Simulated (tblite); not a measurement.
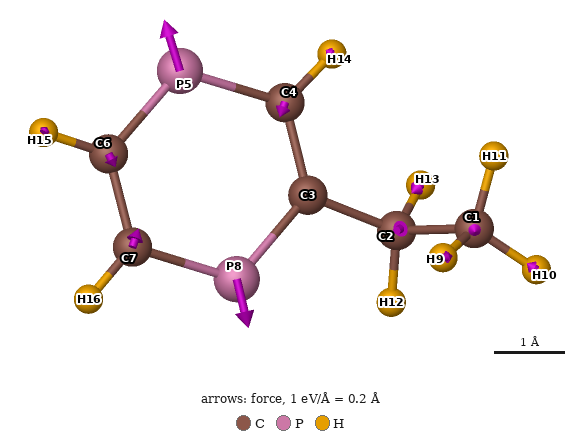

Starting geometry of C6H8P2 with the computed forces as purple arrows. The picture is a ball-and-stick view, seen at a tilt.

Computed with tblite 0.8.0, GFN2-xTB geometry optimisation, gas phase. 

Q: What follows when this structure is relaxed?

A: It isn't relaxed: the largest force vector, on P5, is 3.86 eV/Å. The final displacements follow the starting forces only in part (cosine between the two patterns 0.49). The largest move after the best rigid fit is that of H10, 0.33 Å. Largest moves by element: H 0.33 Å, P 0.26 Å, C 0.18 Å. Near-neighbour distances that change, for instance: P5–P8 3.094 → 3.548 Å, C2–H13 1.133 → 1.092 Å, C1–H10 1.112 → 1.087 Å, C1–C2 1.517 → 1.529 Å. Bond angles that change, for instance: C4–P5–C6 120.9° → 102.3°, C3–P8–C7 120.4° → 102.9°, C3–C4–P5 117.3° → 130.3°. After 46 geometry steps the energy has fallen by 1.197 eV.

The GFN2-xTB geometry optimisation behind this (16 atoms in its input) needed 0.27 s of wall time on one thread of Arm Neoverse V2, with a peak memory of 0.18 GiB. The host was shared with other jobs, which can slow a run.
